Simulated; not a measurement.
## Current across vacuum gaps: Al(110) / 3.5 Å vacuum / Al(110) and others

Aim: how fast does the conductance fall with the vacuum gap, starting from Al(110) / 3.5 Å vacuum / Al(110)?

Calculated with an electronic-structure code; plane-wave DFT, r2SCAN, PAW files; density and current solved under bias between two reservoirs (Landauer), atoms on ideal sites.

### Step 1. The structure

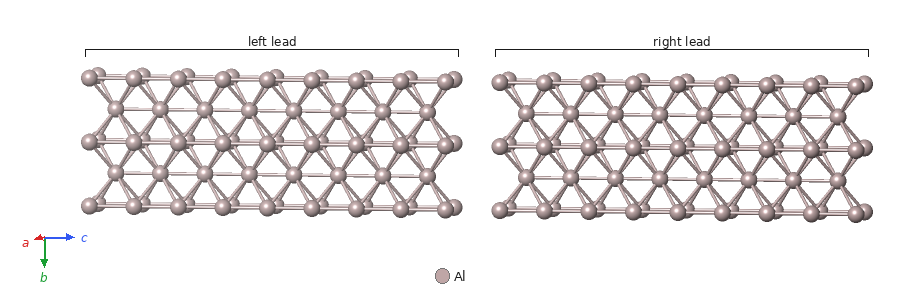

Start, viewed from the side, with the c axis across the page; aluminium light grey. 1×2×1 cells are drawn. Some periodic images of atoms are drawn too.

The cell holds 34 atoms: 34 Al. Its edges and angles: a = 2.862 Å, b = 4.048 Å, c = 63.298 Å, α = 90.0°, β = 90.0°, γ = 90.0°. It derives from Al. Regions: left lead, 17 atoms (17 Al); right lead, 17 atoms (17 Al). Vacuum lies along c.

### Step 2. The sweep at 3.5 Å

The density is solved on a 7×5 mesh with one point along the slab's normal, since vacuum closes the cell; the transmission takes a finer 14×10 mesh, because tunnelling weighs small parts of the zone. The current is taken at 300 K, and the energy step of 0.036 eV resolves that Fermi function; the density is filled with the wider smearing of 0.1 eV, which the coarser mesh needs. The outer part of each lead acts as a reservoir.

Contents of input.yaml:

```yaml
crystal:
  lattice:
    - [2.862347037, 0.0, 0.0]
    - [0.0, 4.04797, 0.0]
    - [0.0, 0.0, 63.2975525926]
  atoms:
    - { symbol: Al, position: [0.0, 0.0, 0.1105887939] }
    - { symbol: Al, position: [0.5, 0.5, 0.1331990444] }
    - { symbol: Al, position: [0.0, 0.0, 0.1558092949] }
    - { symbol: Al, position: [0.5, 0.5, 0.1784195454] }
    - { symbol: Al, position: [0.0, 0.0, 0.2010297958] }
    - { symbol: Al, position: [0.5, 0.5, 0.2236400463] }
    - { symbol: Al, position: [0.0, 0.0, 0.2462502968] }
    - { symbol: Al, position: [0.5, 0.5, 0.2688605472] }
    - { symbol: Al, position: [0.0, 0.0, 0.2914707977] }
    - { symbol: Al, position: [0.5, 0.5, 0.3140810482] }
    - { symbol: Al, position: [0.0, 0.0, 0.3366912987] }
    - { symbol: Al, position: [0.5, 0.5, 0.3593015491] }
    - { symbol: Al, position: [0.0, 0.0, 0.3819117996] }
    - { symbol: Al, position: [0.5, 0.5, 0.4045220501] }
    - { symbol: Al, position: [0.0, 0.0, 0.4271323006] }
    - { symbol: Al, position: [0.5, 0.5, 0.449742551] }
    - { symbol: Al, position: [0.0, 0.0, 0.4723528015] }
    - { symbol: Al, position: [0.0, 0.0, 0.5276471985] }
    - { symbol: Al, position: [0.5, 0.5, 0.550257449] }
    - { symbol: Al, position: [0.0, 0.0, 0.5728676994] }
    - { symbol: Al, position: [0.5, 0.5, 0.5954779499] }
    - { symbol: Al, position: [0.0, 0.0, 0.6180882004] }
    - { symbol: Al, position: [0.5, 0.5, 0.6406984509] }
    - { symbol: Al, position: [0.0, 0.0, 0.6633087013] }
    - { symbol: Al, position: [0.5, 0.5, 0.6859189518] }
    - { symbol: Al, position: [0.0, 0.0, 0.7085292023] }
    - { symbol: Al, position: [0.5, 0.5, 0.7311394528] }
    - { symbol: Al, position: [0.0, 0.0, 0.7537497032] }
    - { symbol: Al, position: [0.5, 0.5, 0.7763599537] }
    - { symbol: Al, position: [0.0, 0.0, 0.7989702042] }
    - { symbol: Al, position: [0.5, 0.5, 0.8215804546] }
    - { symbol: Al, position: [0.0, 0.0, 0.8441907051] }
    - { symbol: Al, position: [0.5, 0.5, 0.8668009556] }
    - { symbol: Al, position: [0.0, 0.0, 0.8894112061] }
kpoints:
  mp_grid: { grid: [7, 5, 1] }
hamiltonian:
  xc: r2scan
scf:
  occupations: { method: fermi_dirac, width: 0.1 }
  max_iter: 80
output:
  current_voltage:
    leads: [[7, 9], [24, 26]]
    bias: [0.25, 0.5, 1.0]
    kmesh: [14, 10]
    de: 0.036
    electrode_ends: [16, 17]
  write_potential: true
  write_density: true
  volumetric_format: npy
  elf: true
```

Run with:

```console
dft run input.yaml --threads 8 --pin off --max-ram 14336MiB --backend cpu --events-out ev --progress --plain --runs-dir out
```

Numbers of over 12 decimals in the logs are rounded to 6 here.

The log of the run:

```text
Engine: dft, x86_64-unknown-linux-gnu
Pseudopotentials: kind: paw
Pseudopotential: Al, paw, valence charge 3, recommended cutoff 500 eV (meta_gga), Al.paw
Functional definition: r2SCAN
  parameter k0 = 0.174
  parameter k1 = 0.065
  parameter a1 = 4.9479
  exchange = r2scan_x(k0 = k0, k1 = k1, a1 = a1)
  correlation = r2scan_c
Crystal: 34 atoms, lattice volume = 733.409 Å³
Basis set: ecut = 500 eV, 18631 PW (Γ), exchange–correlation on 96×120×1920 points (64 copies of the dense FFT grid, shifted against one another)
Bands: 85, of which v1, the nominal top of the filled ones, is band 51 counted from 1 (50 counted from 0)
Symmetry: 8 space group operations
Space group: Pmmm (ITA 47), of the structure as read, at distance tolerance 9.0e-5 Å
k-points: 12 of 35
Non-local potential: Al, projectors of the file, l = 0: 2, l = 1: 2, l = 2: 1
PAW form: soft (Blöchl's): semilocal exchange-correlation on the pseudo side does not see the compensation charge
PAW frozen core: Al, regenerated for the run's functional (the file was generated under x = pbe(κ = 0.804, μ = 0.219515), c = pbe(β = 0.066725))
PAW one-centre angular grid: Al, 302 points (default); XC on 160 Gauss nodes
Initial density: superposition of atomic densities (neutral atoms: chi_scale 0, normalization atom), corrected by the library's trained network
Initial wavefunctions: pseudopotential atomic-orbital guess
Functional: x = r2scan, c = r2scan; τ floored in thin density (d = 2e-4 eV/Å³)
SCF iter   1: F=—  HF=-18371.124258 eV  |F-HF|=—  |Δ(HF+E_count)|=         —  Δρ=3.27e-3  dr2=4.68e-1  dr2_τ=1.32e-1  ethr=1.77e-3  ⟨swp⟩=10.5  Hψ=6160  notcnv=0  defer=29
preconditioner: auto → LDOS  [metal: Δε(μ)=0.050 eV  Ē_g=7.140 eV  σ=0.100 eV  W_gap=0.12  n_scr=88 (ndim 8)  ℏωp=13.8 eV  f_vac=0.159  D(μ)=11.49/eV (n_scr^D=58)  β→1.0]
SCF iter   2: F=—  HF=-18371.367164 eV  |F-HF|=—  |Δ(HF+E_count)|=   2.43e-1  Δρ=1.07e-3  dr2=1.79e-2  dr2_τ=4.73e-5  ethr=4.59e-4  ⟨swp⟩=3.3  Hψ=2027  notcnv=0  defer=104
SCF iter   3: F=—  HF=-18371.368318 eV  |F-HF|=—  |Δ(HF+E_count)|=   1.15e-3  Δρ=2.74e-4  dr2=1.58e-3  dr2_τ=3.53e-6  ethr=1.76e-5  ⟨swp⟩=2.2  Hψ=1425  notcnv=0  defer=104
SCF iter   4: F=—  HF=-18371.368573 eV  |F-HF|=—  |Δ(HF+E_count)|=   2.55e-4  Δρ=6.26e-5  dr2=7.47e-5  dr2_τ=3.17e-7  ethr=1.55e-6  ⟨swp⟩=2.4  Hψ=1556  notcnv=0  defer=104
SCF iter   5: F=—  HF=-18371.368592 eV  |F-HF|=—  |Δ(HF+E_count)|=   1.90e-5  Δρ=1.68e-5  dr2=4.49e-6  dr2_τ=1.92e-8  ethr=7.32e-8  ⟨swp⟩=2.7  Hψ=1731  notcnv=0  defer=104
SCF iter   6: F=—  HF=-18371.368594 eV  |F-HF|=—  |Δ(HF+E_count)|=   1.91e-6  Δρ=4.42e-6  dr2=4.63e-7  dr2_τ=1.18e-9  ethr=4.40e-9  ⟨swp⟩=2.7  Hψ=1741  notcnv=0  defer=104
SCF iter   7: F=-18371.368594 eV  HF=-18371.368594 eV  |F-HF|=8.50e-9  |Δ(HF+E_count)|=   7.33e-8  Δρ=7.83e-7  dr2=1.90e-8  dr2_τ=3.18e-11  ethr=9.80e-11  ⟨swp⟩=28.8  Hψ=5155  notcnv=0
the search or the solves at the SCF's close seem to have found levels that the self-consistency loop had missed (the run counts 1). By its estimate they hold under 1e-12 electrons; where the run keeps them, the occupations were computed again with them
SCF 1 converged in 7 iterations: F = -18371.368594 eV  dr2 = 1.90e-8
  greatest PAW one-centre occupation: 0.471 electrons in one spin orbital (limit 2), on the Al atom at site 33 (counted from 0), in its partial waves of l = 0
bias +0 V, iteration  1: dr2 9.00e-3 eV, mean Fermi level 5.1789 eV
bias +0 V, iteration  2: dr2 1.31e-4 eV, mean Fermi level 5.1757 eV
bias +0 V, iteration  3: dr2 1.07e-5 eV, mean Fermi level 5.1754 eV
bias +0 V, iteration  4: dr2 4.52e-7 eV, mean Fermi level 5.1751 eV
bias +0 V, iteration  5: dr2 3.63e-8 eV, mean Fermi level 5.1750 eV
bias +0.25 V, iteration  1: dr2 1.75e1 eV, mean Fermi level 5.1691 eV
bias +0.25 V, iteration  2: dr2 8.85e-3 eV, mean Fermi level 5.1758 eV
bias +0.25 V, iteration  3: dr2 6.34e-5 eV, mean Fermi level 5.1757 eV
bias +0.25 V, iteration  4: dr2 8.57e-6 eV, mean Fermi level 5.1755 eV
bias +0.25 V, iteration  5: dr2 7.54e-7 eV, mean Fermi level 5.1755 eV
bias +0.25 V, iteration  6: dr2 6.27e-8 eV, mean Fermi level 5.1755 eV
bias +0.5 V, iteration  1: dr2 1.88e1 eV, mean Fermi level 5.1677 eV
bias +0.5 V, iteration  2: dr2 6.10e-2 eV, mean Fermi level 5.1779 eV
bias +0.5 V, iteration  3: dr2 2.43e-3 eV, mean Fermi level 5.1778 eV
bias +0.5 V, iteration  4: dr2 3.17e-5 eV, mean Fermi level 5.1774 eV
bias +0.5 V, iteration  5: dr2 6.13e-6 eV, mean Fermi level 5.1774 eV
bias +0.5 V, iteration  6: dr2 7.91e-7 eV, mean Fermi level 5.1773 eV
bias +0.5 V, iteration  7: dr2 4.40e-8 eV, mean Fermi level 5.1773 eV
bias +1 V, iteration  1: dr2 9.16e1 eV, mean Fermi level 5.1543 eV
bias +1 V, iteration  2: dr2 4.11e-1 eV, mean Fermi level 5.1807 eV
bias +1 V, iteration  3: dr2 4.18e-2 eV, mean Fermi level 5.1833 eV
bias +1 V, iteration  4: dr2 1.16e-3 eV, mean Fermi level 5.1826 eV
bias +1 V, iteration  5: dr2 5.75e-5 eV, mean Fermi level 5.1825 eV
bias +1 V, iteration  6: dr2 1.26e-5 eV, mean Fermi level 5.1824 eV
bias +1 V, iteration  7: dr2 2.10e-7 eV, mean Fermi level 5.1824 eV
bias +1 V, iteration  8: dr2 5.27e-8 eV, mean Fermi level 5.1824 eV
transmission: 144 of 1440 steps passed
transmission: 294 of 1440 steps passed
[...]
transmission: 1440 of 1440 steps passed
WARN: The output density's exchange-correlation potential varies sharply where the density is thin. Do not read a vacuum level from v_tot or v_xc, or from such a field of the output density. On a cell that repeats whose density bears no net charge and no dipole along the vacuum's axis use v_es (v_loc + v_h of the components); under efield.dipole_correction with no amplitude use v_es + v_field, which holds any externa [...]
SCF converged after 7 iterations
Free energy (F): -18371.368594 eV
Harris-Foulkes:  -18371.368594 eV  (|F-HF|=8.50e-9)
Internal energy: -18370.979559 eV  (E = F + TS)
E sigma→0 (E₀):  -18371.174077 eV
Entropy (-TS):   -0.389034 eV (-11.442 meV/atom)
Fermi energy:    5.179363 eV
--- Per-component energies (eV) ---
  E_band       = 60.088805
  E_kinetic    = 763.381622
  E_local      = -28682.537718  (includes V_loc(G=0)·N_el)
  E_nonlocal   = 325.584613
  E_hartree    = 14384.494849
  E_xc         = -1236.641572
  E_vxc        = -1042.979714  (∫ρ·V_xc dr)
  E_paw        = -16083.100578  (= ΣΔE_a)
  E_vpaw       = -113.459991  (= ΣTr[D̂ρ^β])
  E_aug_tail   = -0.000026  (compensation charges beyond the density's cutoff)
  E_vtau       = 41.109041  (kinetic-family band-sum trace: ∫τ·v_τ [+ j·A + Jᵃ·Aᵃ] dr)
  E_ewald      = 12159.882923
  E_core_change = -2.043673  (= ΣΔE_core)
  E_smearing   = -0.389034  (= −TS)
  E_closure    = 0.000000  (closes the sum)
  Σ components = -18371.368594   (vs F -18371.368594, Δ=0.00e0)
--- Band table (eV; the first three rows and the last of 12) ---
  k-point 0: bands = [... 47 lower, 4.6849, 4.8260, 4.8482, 4.9241, 5.1356, 5.3897, 5.6730, 5.7079, ... 30 higher]
  k-point 1: bands = [... 47 lower, 5.3769, 5.4295, 5.9438, 6.4330, 6.5885, 6.7188, 6.8864, 6.8873, ... 30 higher]
  k-point 2: bands = [... 47 lower, 4.6355, 4.7202, 5.0576, 5.6480, 5.9834, 5.9927, 6.3983, 6.9366, ... 30 higher]
  k-point 11: bands = [... 47 lower, 3.1226, 3.3488, 3.3552, 3.6197, 3.7134, 3.7362, 3.7615, 3.7762, ... 30 higher]
--- Current–voltage curve ---
  leads      : [7, 9] from 7.00 to 29.90 and [24, 26] from 33.40 to 56.30 Å, reservoirs outside 21.57 and 41.73
  electrodes : end at 29.90 and 33.40 Å
  density    : 143 bands, filled at a thermal energy of 1.000e-1 eV; current at 300 K
  bias (V)   current (A)   every other point   every other energy   edges, levels   drop (V)   electrons moved   misfit (meV)   iterations
        +0      0.0000e0            0.0000e0             0.0000e0        0.0000e0     +0.000            0.00e0           27.9   5
     +0.25     1.3112e-5           1.3216e-5            1.3112e-5       7.7240e-9     +0.165           2.78e-3           35.0   6
      +0.5     2.4254e-5           2.3821e-5            2.4246e-5       6.6462e-8     +0.345           6.47e-3           42.4   7
        +1     4.5004e-5           4.4832e-5            4.5020e-5       8.7975e-9     +0.726           1.62e-2           53.8   8
  At 0 V the conductance is 5.5761e-5 S, 4.8125e14 S/m².
```

It took 5.8 min on 8 threads of Intel Xeon 6975P-C (Granite Rapids), shared host; peak memory 8.9 GiB.

Numbers from this step:

* free energy: -18371.3686 eV
* energy at zero smearing: -18371.1741 eV
* Fermi energy: 5.179 eV
* conductance at 0 V: 4.81e14 S/m²
* conductance at 0 V per cell: 0.7197 G₀
* current at 0.25 V: 1.31e-5 A
* voltage drop at 0.25 V: 0.1653 V
* current at 0.5 V: 2.43e-5 A
* voltage drop at 0.5 V: 0.3447 V
* current at 1 V: 4.50e-5 A
* voltage drop at 1 V: 0.7256 V
* cell area: 11.59 Å²
* I/V at the lowest positive bias, per cell: 0.6769 G₀

Cell area 11.587 Å². Table of current through one cell, I by bias:

| bias (V) | current through one cell, I (μA) |
| --- | --- |
| 0.000 | 0 |
| 0.250 | 13.1 |
| 0.500 | 24.3 |
| 1.000 | 45.0 |

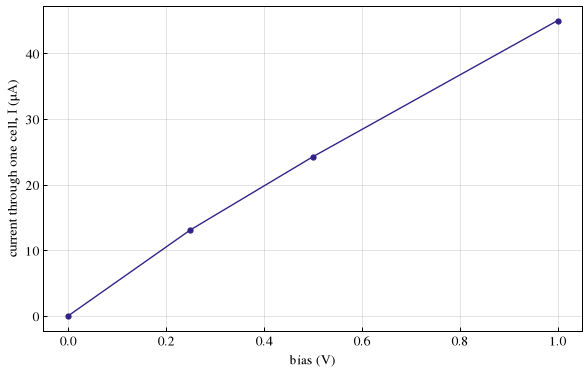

Current through one cell, I, plotted against bias.

Curves for up to five of the biases; the window between the two Fermi levels is ±V/2. The transmission per spin, zone mean by energy, zero at the mean Fermi level; read off at these points:

| energy (eV) | 0 V | 0.25 V | 0.5 V | 1 V |
| --- | --- | --- | --- | --- |
| -0.792 | - | - | - | 0.561 |
| -0.648 | - | - | - | 0.553 |
| -0.504 | - | - | 0.599 | 0.616 |
| -0.360 | - | 0.619 | 0.619 | 0.620 |
| -0.252 | 0.687 | 0.621 | 0.620 | 0.567 |
| -0.216 | 0.657 | 0.623 | 0.630 | 0.579 |
| -0.072 | 0.732 | 0.703 | 0.607 | 0.538 |
| 0.000 | 0.732 | 0.680 | 0.652 | 0.525 |
| 0.072 | 0.705 | 0.666 | 0.620 | 0.555 |
| 0.180 | 0.752 | 0.676 | 0.633 | 0.554 |
| 0.216 | 0.747 | 0.691 | 0.660 | 0.561 |
| 0.360 | - | 0.784 | 0.676 | 0.623 |
| 0.504 | - | - | 0.701 | 0.640 |
| 0.648 | - | - | - | 0.680 |
| 0.792 | - | - | - | 0.725 |

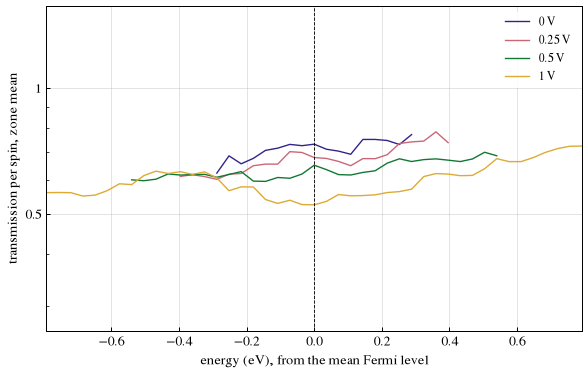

Transmission per spin, zone mean, plotted against energy.

Table of open channels of the leads at 0 V, zone mean by energy, zero at the Fermi level:

| energy (eV) | channels left | channels right |
| --- | --- | --- |
| -0.288 | 1.96 | 1.96 |
| -0.252 | 1.96 | 1.96 |
| -0.216 | 1.99 | 1.99 |
| -0.180 | 2.02 | 2.02 |
| -0.144 | 2.05 | 2.05 |
| -0.108 | 2.04 | 2.04 |
| -0.072 | 2.06 | 2.06 |
| -0.036 | 2.09 | 2.09 |
| 0.000 | 2.08 | 2.08 |
| 0.036 | 2.16 | 2.16 |
| 0.072 | 2.09 | 2.09 |
| 0.108 | 2.08 | 2.08 |
| 0.144 | 2.25 | 2.25 |
| 0.180 | 2.28 | 2.28 |
| 0.216 | 2.22 | 2.22 |
| 0.252 | 2.14 | 2.14 |
| 0.288 | 2.19 | 2.19 |

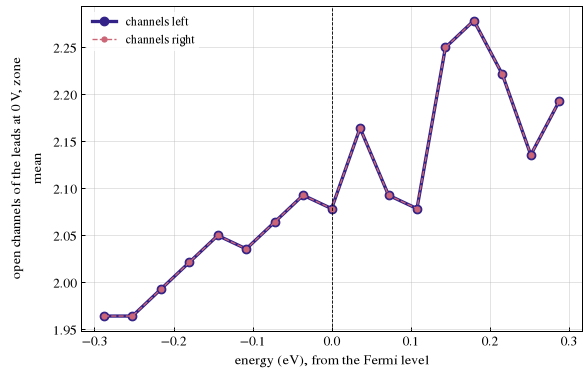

Open channels of the leads at 0 V, zone mean against energy.

Hartree potential energy less that at 0 V, planar mean against z:

| z (Å) | 0.25 V (eV) | 0.5 V (eV) | 1 V (eV) |
| --- | --- | --- | --- |
| 0.0 | -0.00363 | -0.0105 | -0.0173 |
| 2.5 | 0.0520 | 0.103 | 0.212 |
| 5.0 | 0.106 | 0.213 | 0.432 |
| 7.5 | 0.119 | 0.241 | 0.486 |
| 10.0 | 0.116 | 0.235 | 0.478 |
| 12.5 | 0.109 | 0.222 | 0.453 |
| 15.0 | 0.103 | 0.211 | 0.433 |
| 17.5 | 0.0954 | 0.197 | 0.405 |
| 20.0 | 0.0876 | 0.180 | 0.372 |
| 22.5 | 0.0807 | 0.174 | 0.370 |
| 25.0 | 0.0795 | 0.167 | 0.358 |
| 27.5 | 0.0646 | 0.139 | 0.294 |
| 30.0 | 0.0588 | 0.124 | 0.260 |
| 32.5 | -0.0405 | -0.0976 | -0.243 |
| 35.0 | -0.0547 | -0.121 | -0.285 |
| 37.5 | -0.0683 | -0.141 | -0.307 |
| 40.0 | -0.0723 | -0.151 | -0.330 |
| 42.5 | -0.0858 | -0.176 | -0.364 |
| 45.0 | -0.0908 | -0.182 | -0.370 |
| 47.5 | -0.0991 | -0.201 | -0.405 |
| 50.0 | -0.110 | -0.222 | -0.443 |
| 52.5 | -0.115 | -0.230 | -0.457 |
| 55.0 | -0.120 | -0.240 | -0.478 |
| 57.5 | -0.119 | -0.242 | -0.483 |
| 60.0 | -0.0761 | -0.159 | -0.317 |
| 62.5 | -0.0213 | -0.0467 | -0.0902 |

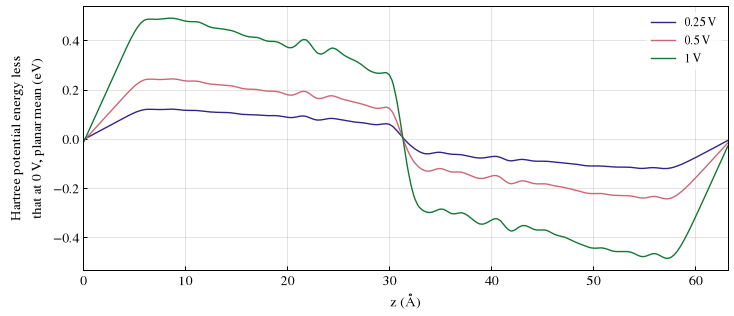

Hartree potential energy less that at 0 V, planar mean against z.

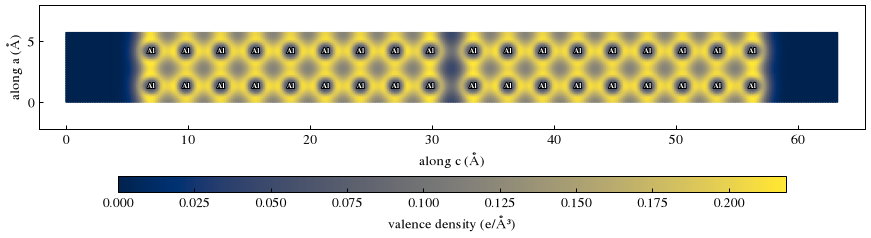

Valence density in the ca plane at fractional y = 0.000, with atoms of Al within 0.2 Å of it. It is the smooth field of the valence electrons, not physical close to the nuclei. The map starts off the cell's origin, so that atoms lie inside it.

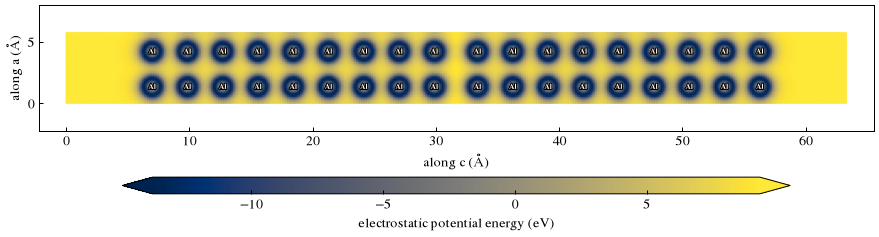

Electrostatic potential energy in the ca plane at fractional y = 0.000, with atoms of Al within 0.2 Å of it. With pseudopotentials it is smooth inside the atoms' cores, unlike the true potential. The map starts off the cell's origin, so that atoms lie inside it.

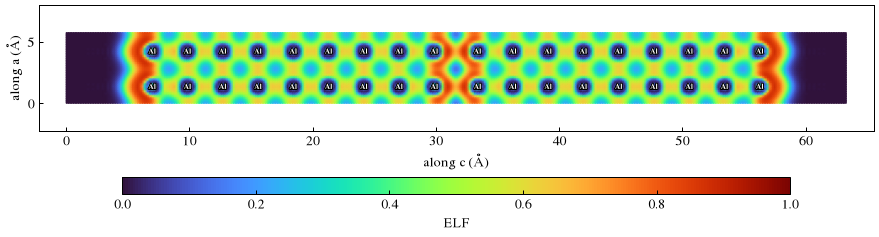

ELF in the ca plane at fractional y = 0.000, with atoms of Al within 0.2 Å of it. It is the smooth field of the valence electrons, not physical close to the nuclei. The map starts off the cell's origin, so that atoms lie inside it.

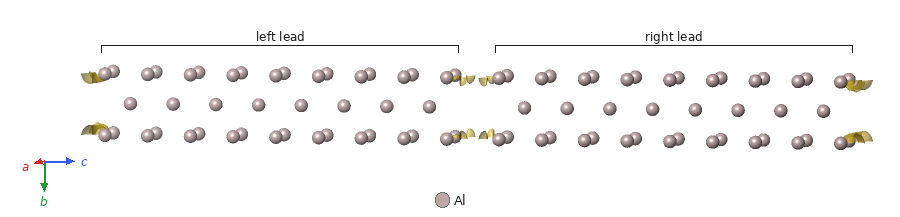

Surface of ELF = 0.8.

I/V at 0.25 V is 0.6769 G0 per cell.

By hand: at 1 V the transmission averages 0.580 per spin between −V/2 and V/2, so I ≈ G0 T V = 7.748×10⁻⁵ S × 0.580 × 1 V = 4.5e-5 A, against 4.5e-5 A from the program's sum.

(Part 1 of 2 ends here.)

[Logs are printed without paths, hosts, clocks, repeated set-up lines and the standing remarks that a program may print on its own settings, such as how far it seeks lower states.]

[Hosts, paths, dates, database ids (printed as entryN), source tags and the programs' standing remarks are cut or masked in the printed files.]
